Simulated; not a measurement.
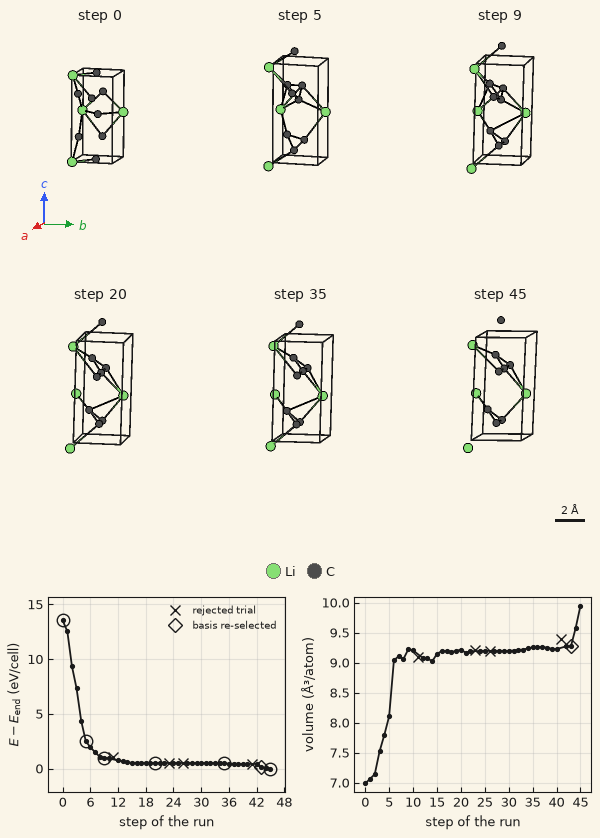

Frames of a relaxation of crystalline LiC3 (built on the Cu3Au (L1_2)_221 type) (coarse preliminary run), marked on the history of the run. Style: ball-and-stick. Shown: the cell of the calculation, slightly off an axis.

All numbers below come from an electronic-structure code, DFT PBE, scalar-relativistic, plane waves, PAW. Set-up: plane-wave cutoff 420 eV; k-point mesh 8 × 8 × 4; occupations gaussian; smearing width 0.1 eV; no spin polarisation; cell and atoms relaxed; force threshold 0.015 eV/Å; at most 120 steps.

### What happens along the run?

The run was cut off at its time limit before the relaxation converged, so the last structure is only a point on the way. Over 40 accepted moves (45 points after the start) the energy falls by 13.537 eV per cell of the calculation. The largest force component goes from 2.1 to 0.067 eV/Å. The pressure goes from −0.18 to 0.97 GPa. The line search rejected the trial steps at points 11, 23, 26, 41 of the run, counted from 0. The SCF was repeated once at an unchanged geometry on a basis and grid sized afresh for the cell, which shifted the energy by 0.318 eV per cell of the calculation at most. The largest move relative to the cell is that of a C atom, 1.64 Å along [2 0 1]. By element the largest moves are C 1.64 Å, Li 1.40 Å. Cell: a 2.965 → 2.903 Å (−2.1 %), b 3.027 → 3.700 Å (+22.2 %), c 6.233 → 7.438 Å (+19.3 %), α 89.8° → 85.3°, β 91.7° → 90.7°, γ 89.4° → 90.1°. Volume +42.4 %. Among the contacts that change: C–Li 2.027 → 4.735 Å, C–Li 2.131 → 4.335 Å, C–Li 2.112 → 4.286 Å, C–Li 2.232 → 4.302 Å. New near contacts form: C–C (1.93 → 1.41 Å), C–C (1.97 → 1.41 Å), C–C (2.02 → 1.41 Å), C–C (2.02 → 1.49 Å). Near contacts open: C–Li (1.97 → 3.18 Å), C–Li (1.99 → 3.15 Å), C–Li (2.02 → 3.70 Å), C–Li (2.03 → 4.73 Å). Among the angles between lasting bonds that change: C–Li–C 64.0° → 149.1°, C–Li–C 66.6° → 117.5°, C–Li–C 58.6° → 105.5°. The space group stays P1 (No. 1). The run took 18 min on 1 thread of Arm Neoverse V1, with other jobs on the host, peak memory 0.44 GiB. Energy changes below include the shifts from bases selected anew. From step 0 to 5: a C atom moves most (0.80 Å), volume +16.0 %, energy −11.034 eV per cell of the calculation. From step 5 to 9: a C atom moves most (0.42 Å), volume +13.8 %, energy −1.507 eV per cell of the calculation. From step 9 to 20: Li and C atoms move most (0.35 Å), energy −0.476 eV per cell of the calculation. From step 20 to 35: a Li atom moves most (0.63 Å), volume +0.4 %, energy −41.1 meV per cell of the calculation. From step 35 to 45: a Li atom moves most (0.39 Å), volume +7.5 %, energy −0.479 eV per cell of the calculation.

```json
{"step": "0", "E − E(0), meV/atom": "0.00", "largest force component, eV/Å": "2.1136", "pressure, GPa": "-0.18", "volume, Å³/atom": "6.989", "note": ""}
{"step": "1", "E − E(0), meV/atom": "-124.00", "largest force component, eV/Å": "3.1428", "pressure, GPa": "-2.31", "volume, Å³/atom": "7.064", "note": ""}
{"step": "2", "E − E(0), meV/atom": "-522.99", "largest force component, eV/Å": "3.9536", "pressure, GPa": "-2.90", "volume, Å³/atom": "7.144", "note": ""}
{"step": "3", "E − E(0), meV/atom": "-775.56", "largest force component, eV/Å": "4.5653", "pressure, GPa": "-7.91", "volume, Å³/atom": "7.523", "note": ""}
{"step": "4", "E − E(0), meV/atom": "-1144.75", "largest force component, eV/Å": "3.8072", "pressure, GPa": "-0.76", "volume, Å³/atom": "7.798", "note": ""}
{"step": "5", "E − E(0), meV/atom": "-1379.23", "largest force component, eV/Å": "2.3708", "pressure, GPa": "19.18", "volume, Å³/atom": "8.107", "note": ""}
{"step": "6", "E − E(0), meV/atom": "-1448.69", "largest force component, eV/Å": "2.2526", "pressure, GPa": "2.22", "volume, Å³/atom": "9.040", "note": ""}
{"step": "7", "E − E(0), meV/atom": "-1504.41", "largest force component, eV/Å": "1.2766", "pressure, GPa": "-1.94", "volume, Å³/atom": "9.109", "note": ""}
{"step": "8", "E − E(0), meV/atom": "-1555.88", "largest force component, eV/Å": "0.8970", "pressure, GPa": "2.50", "volume, Å³/atom": "9.063", "note": ""}
{"step": "9", "E − E(0), meV/atom": "-1567.56", "largest force component, eV/Å": "0.5370", "pressure, GPa": "-0.96", "volume, Å³/atom": "9.223", "note": ""}
{"step": "10", "E − E(0), meV/atom": "-1576.32", "largest force component, eV/Å": "0.8259", "pressure, GPa": "-1.82", "volume, Å³/atom": "9.206", "note": ""}
{"step": "12", "E − E(0), meV/atom": "-1598.06", "largest force component, eV/Å": "0.9327", "pressure, GPa": "0.04", "volume, Å³/atom": "9.080", "note": ""}
{"step": "14", "E − E(0), meV/atom": "-1621.02", "largest force component, eV/Å": "0.4867", "pressure, GPa": "0.97", "volume, Å³/atom": "9.022", "note": ""}
{"step": "16", "E − E(0), meV/atom": "-1625.39", "largest force component, eV/Å": "0.3034", "pressure, GPa": "-0.27", "volume, Å³/atom": "9.194", "note": ""}
{"step": "17", "E − E(0), meV/atom": "-1625.62", "largest force component, eV/Å": "0.1481", "pressure, GPa": "-0.37", "volume, Å³/atom": "9.194", "note": ""}
{"step": "19", "E − E(0), meV/atom": "-1626.18", "largest force component, eV/Å": "0.0779", "pressure, GPa": "-0.06", "volume, Å³/atom": "9.195", "note": ""}
{"step": "21", "E − E(0), meV/atom": "-1627.32", "largest force component, eV/Å": "0.0931", "pressure, GPa": "0.24", "volume, Å³/atom": "9.166", "note": ""}
{"step": "23", "E − E(0), meV/atom": "-1627.33", "largest force component, eV/Å": "0.1366", "pressure, GPa": "-0.27", "volume, Å³/atom": "9.206", "note": "rejected"}
{"step": "25", "E − E(0), meV/atom": "-1627.85", "largest force component, eV/Å": "0.0590", "pressure, GPa": "-0.04", "volume, Å³/atom": "9.198", "note": ""}
{"step": "27", "E − E(0), meV/atom": "-1627.93", "largest force component, eV/Å": "0.0356", "pressure, GPa": "0.08", "volume, Å³/atom": "9.195", "note": ""}
{"step": "28", "E − E(0), meV/atom": "-1627.96", "largest force component, eV/Å": "0.0364", "pressure, GPa": "-0.04", "volume, Å³/atom": "9.198", "note": ""}
{"step": "30", "E − E(0), meV/atom": "-1628.04", "largest force component, eV/Å": "0.0309", "pressure, GPa": "-0.02", "volume, Å³/atom": "9.197", "note": ""}
{"step": "32", "E − E(0), meV/atom": "-1628.15", "largest force component, eV/Å": "0.0436", "pressure, GPa": "-0.25", "volume, Å³/atom": "9.211", "note": ""}
{"step": "34", "E − E(0), meV/atom": "-1629.63", "largest force component, eV/Å": "0.3269", "pressure, GPa": "-0.58", "volume, Å³/atom": "9.237", "note": ""}
{"step": "36", "E − E(0), meV/atom": "-1634.64", "largest force component, eV/Å": "0.6727", "pressure, GPa": "-0.70", "volume, Å³/atom": "9.262", "note": ""}
{"step": "38", "E − E(0), meV/atom": "-1636.94", "largest force component, eV/Å": "0.2668", "pressure, GPa": "0.07", "volume, Å³/atom": "9.251", "note": ""}
{"step": "39", "E − E(0), meV/atom": "-1638.57", "largest force component, eV/Å": "0.0757", "pressure, GPa": "0.31", "volume, Å³/atom": "9.231", "note": ""}
{"step": "41", "E − E(0), meV/atom": "-1637.74", "largest force component, eV/Å": "0.0576", "pressure, GPa": "-0.84", "volume, Å³/atom": "9.398", "note": "rejected"}
{"step": "43", "E − E(0), meV/atom": "-1678.51", "largest force component, eV/Å": "0.0817", "pressure, GPa": "3.74", "volume, Å³/atom": "9.273", "note": "same geometry, new basis"}
{"step": "45", "E − E(0), meV/atom": "-1692.11", "largest force component, eV/Å": "0.0667", "pressure, GPa": "0.97", "volume, Å³/atom": "9.950", "note": ""}
```
